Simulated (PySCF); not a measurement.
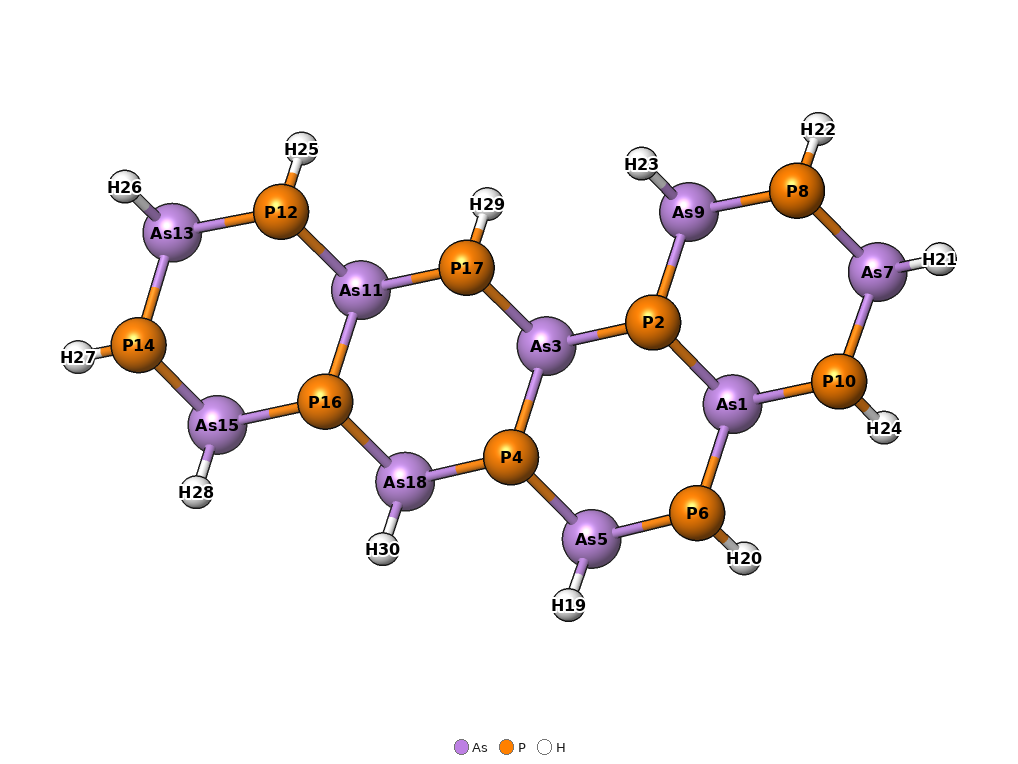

The geometry was computed by an optimisation with GFN2-xTB. No frequency run is at hand to confirm it as a minimum. Level of theory: delta-SCF UKS SCAN, pcX-2 on the ionised atom, pcseg-1 elsewhere, spin-free X2C (atomic blocks) (PySCF 2.14.0).

Give the core-electron binding energies (to vacuum; p and d levels without spin–orbit splitting) of P4 1s, P4 2p, P12 1s, P12 2p.

```csv
atom,level,binding energy (eV)
P4,1s,2148.9
P4,2p,135.7
P12,1s,2149.2
P12,2p,136.0
```

The geometry is semi-empirical. Around As, P such bond lengths and angles can be off by a tenth of an ångström or more and by several degrees, and values that hang on the shape move with them.

Run time: the PySCF run behind this (30 atoms in its input) took 4.4 min on 2 threads of Arm Neoverse N1, with a peak memory of 1.2 GiB. The host was shared with other jobs.
